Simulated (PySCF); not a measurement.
**C$_{8}$H$_{6}$F (doublet): density, localisation and related maps**

Input

```
{"job": {"kind": "epr", "basis": "pcH-1"}, "charge": 0, "multiplicity": 2}
F     -2.129643     1.930367     0.088208
C     -1.340145     0.861689    -0.065850
C     -1.433996    -0.291000     0.598531
C     -0.356052    -1.183783     0.163236
C      1.119121    -0.739593     0.296689
C      1.425046     0.596047     0.858207
C      0.843553     1.505066     0.098771
C     -0.103916     0.944011    -0.922457
C      0.349334    -0.524356    -0.985246
H     -2.173128    -0.550062     1.332751
H     -0.517450    -2.251506     0.196847
H      1.853076    -1.526009     0.394309
H      2.068169     0.746791     1.702776
H     -0.194515     1.489531    -1.856319
H      0.586132    -0.999203    -1.922365
```

Run with:

```sh
OMP_NUM_THREADS=1 python probes_run.py task.json out
```

Geometry: GFN2-xTB.

Method: PySCF, UKS B3LYP, pcH-1 on C F H, non-relativistic, mean-field spin-orbit, GIAO.

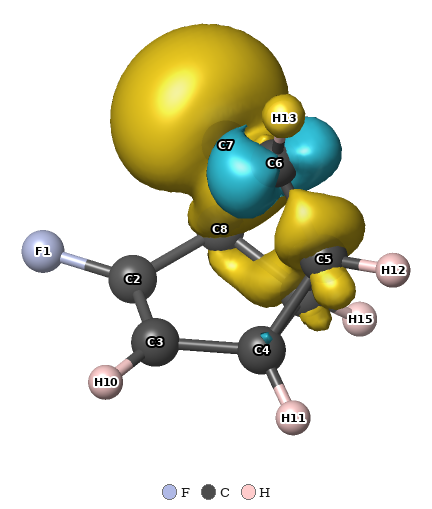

Figure 1. Isosurfaces of the spin density at +0.015 (yellow) and −0.015 e/Å³ (cyan), seen at a tilt.

Where is the unpaired spin?

Answer. The unpaired spin (1 electron) lies mostly on C7 (about 0.8) and C8 (about 0.1), in electrons by Hirshfeld's partition.

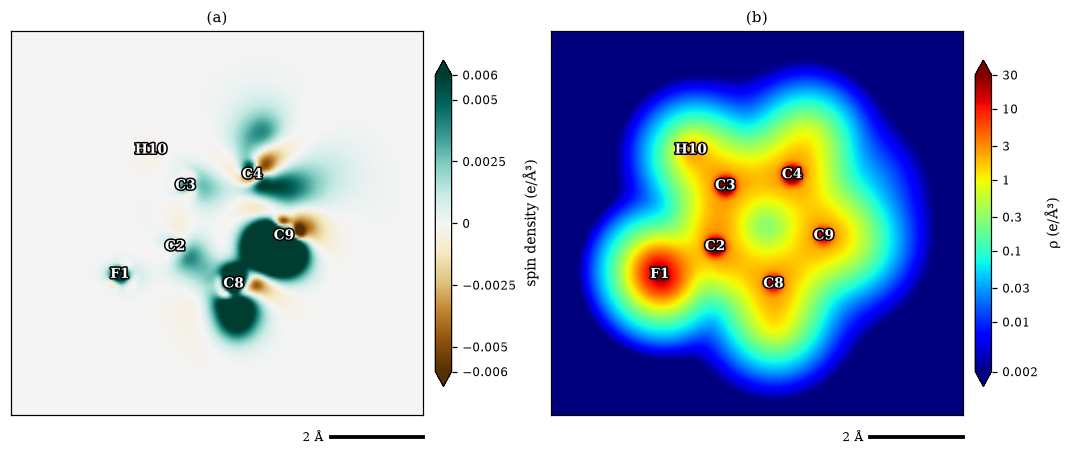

Figure 2. (a) spin density; (b) total electron density on the plane of atoms C2, C3 and C4.

What does the map show?

Answer. Atoms in the plane: F, C and H. C–C (1.33 Å): ρ is about 2.3 e/Å³ halfway. C–F (1.34 Å): the density is about 2.3 e/Å³ at the midpoint. C–H (1.07 Å): ρ at the midpoint is about 2 e/Å³. C–C (1.47 Å): the density is about 1.8 e/Å³ at the midpoint. C–C (1.51 Å): the density is about 1.7 e/Å³ at the midpoint.

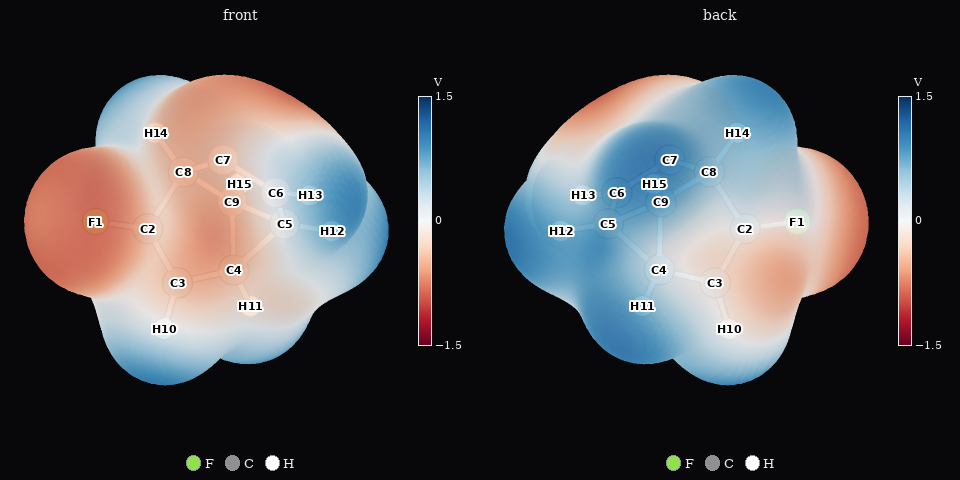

Figure 3. The molecular electrostatic potential painted on the density surface at 0.002 e/bohr³, seen from the front and from behind; the colour scale runs from red (negative) to blue (positive).

Which sites attract a positive test charge, and which a negative one?

Answer. A positive charge is drawn to the negative regions and a negative charge to the positive ones. The most negative region (about −0.9 V) lies over F1, the most positive (about +1.1 V) over H11, H12 and H15.

Cost: the PySCF run behind this (15 atoms in its input) took 72 s on one thread of Arm Neoverse V2, with a peak memory of 1 GiB. The host was shared, so the time is rough.
